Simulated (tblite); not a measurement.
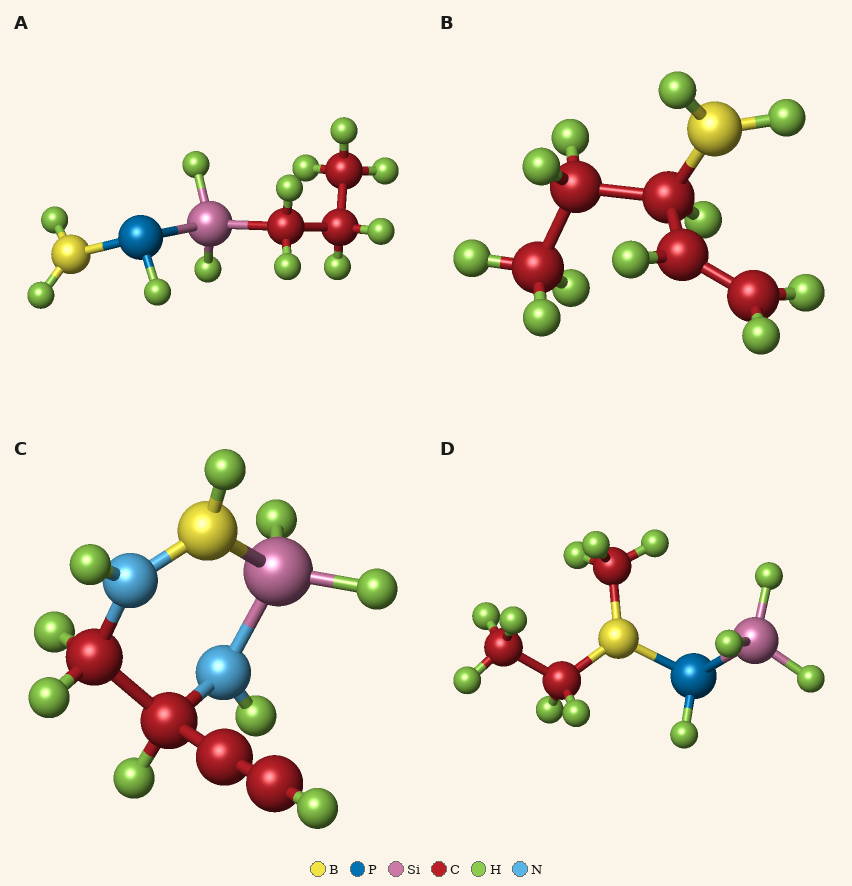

Source: calculation with tblite.

```xyz
18
charge 0, multiplicity 1
C    -2.4621   -0.3634    0.7039
C    -1.2131   -1.0012    0.0940
B    -0.0753   -0.0197   -0.4086
C    -0.3030    1.5382   -0.4991
P     1.5398   -0.7341   -1.0394
Si    2.9647    0.0553    0.4749
H    -2.2047    0.2035    1.5961
H    -3.1875   -1.1253    0.9839
H    -2.9359    0.3126   -0.0037
H    -1.5183   -1.6176   -0.7605
H    -0.8008   -1.7147    0.8165
H     0.5683    2.0894   -0.8501
H    -1.1241    1.7617   -1.1809
H    -0.5948    1.9564    0.4635
H     1.4434   -2.0226   -0.5417
H     4.2005   -0.7055    0.2941
H     3.1684    1.4731    0.1815
H     2.5256   -0.0796    1.8696
```

Which picture belongs to the input above?

Answer. D. The file holds C3H12BPSi, `CCB(C)P[SiH3]`.

Cost: 4 timed runs behind this (inputs of 17 to 18 atoms) took 0.4 to 0.68 s of wall time each, on one thread of Arm Neoverse V1. The hosts were shared with other jobs, which can slow a run.
